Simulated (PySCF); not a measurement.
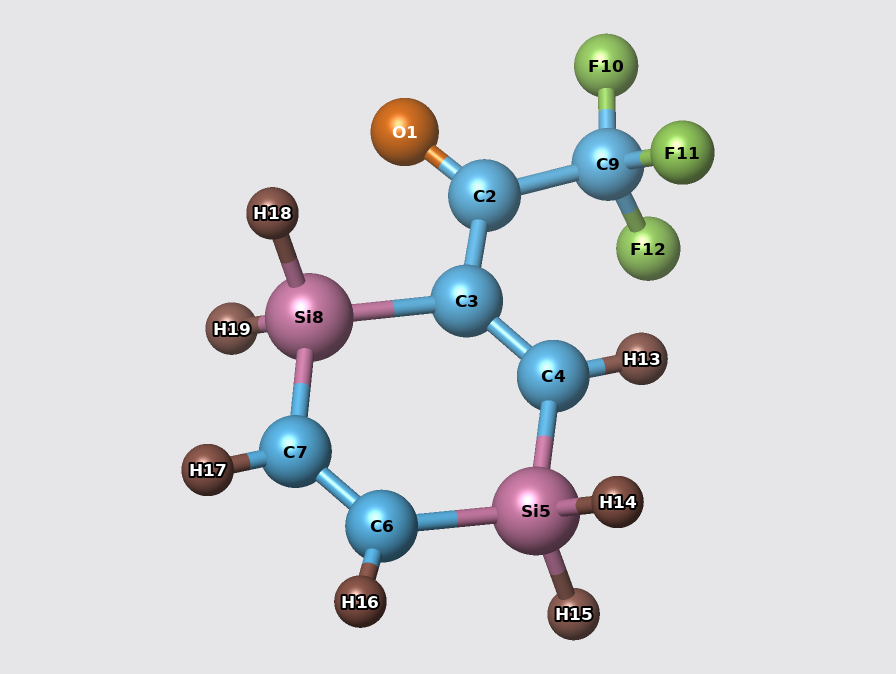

The geometry was computed by an optimisation with PBE0-D3(BJ)/def2-SVP. No frequency run is at hand to confirm it as a minimum. Properties computed with B3LYP/pcJ-1 indirect spin-spin coupling, non-relativistic, gas phase (PySCF 2.14.0). Isotopes: 13C, 19F, 1H, 17O, 29Si.

Give the spin–spin coupling constants of these pairs, with the number of bonds between them: C4/Si5, Si5/C6, C2/F12, Si5/C7, Si5/Si8.

```json
{"pair": "C4, Si5", "bonds apart": "1", "J (Hz)": "−61.8"}
{"pair": "Si5, C6", "bonds apart": "1", "J (Hz)": "−72.5"}
{"pair": "C2, F12", "bonds apart": "2", "J (Hz)": "38.4"}
{"pair": "Si5, C7", "bonds apart": "2", "J (Hz)": "−2.8"}
{"pair": "Si5, Si8", "bonds apart": "3", "J (Hz)": "18.7"}
```

Density functionals are unreliable for couplings to fluorine, so those rows may be far off.

Time and hardware: the B3LYP/pcJ-1 indirect spin-spin coupling run behind this (19 atoms in its input) took 7.6 min of wall time on one thread of Arm Neoverse V1, with a peak memory of 2.4 GiB. The host was shared with other jobs, which can slow a run.
